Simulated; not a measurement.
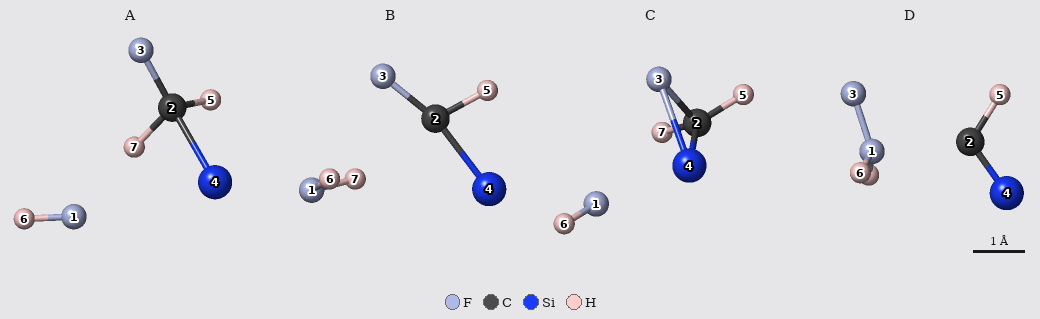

4 geometries from one relaxation of CH3F2Si (charge +1), in shuffled order. Style: ball-and-stick. Shown face on.

It is one of the separated reactants of a reaction.

Computed with an electronic-structure code, RKS PBE-D4/def2-SVP. Set-up: force threshold 0.03 eV/Å; at most 250 steps.

**Order the frames from highest to lowest energy.**

D, B, A, C. They are steps 0, 14, 25, 45, at +2777.7 kJ/mol, +376.7 kJ/mol, +121.4 kJ/mol relative to the last. The largest move after the best rigid fit is that of Si4, 1.53 Å. Largest moves by element: Si 1.53 Å, H 1.47 Å, F 1.44 Å, C 0.84 Å. Some distances before and after: F1–H7 0.910 → 2.682 Å, F3–Si4 3.631 → 1.934 Å, F1–F3 1.200 → 2.756 Å, C2–H7 2.327 → 1.106 Å. New bonds form: C2–F3 (2.51 → 1.53 Å), C2–H7 (2.33 → 1.11 Å), F3–Si4 (3.63 → 1.93 Å). Bonds break: F1–F3 (1.20 → 2.76 Å), F1–H7 (0.91 → 2.68 Å). Among the angles between lasting bonds that change: Si4–C2–H5 112.2° → 120.9°. The energy falls by 2777.7 kJ/mol in 42 accepted moves (45 points after the start). The largest force component goes from 38 to 0.014 eV/Å. The line search rejected the trial steps at points 10, 31, 41 of the run.

Run time: the run behind this (7 atoms in its input) took 45 s (wall time) on 2 threads of Intel Xeon 6975P-C. The command was `dft run in.yaml --threads 2 --pin off --events-out ev --progress --plain --max-ram 4352MiB`. The host was shared, and the program was a development build.
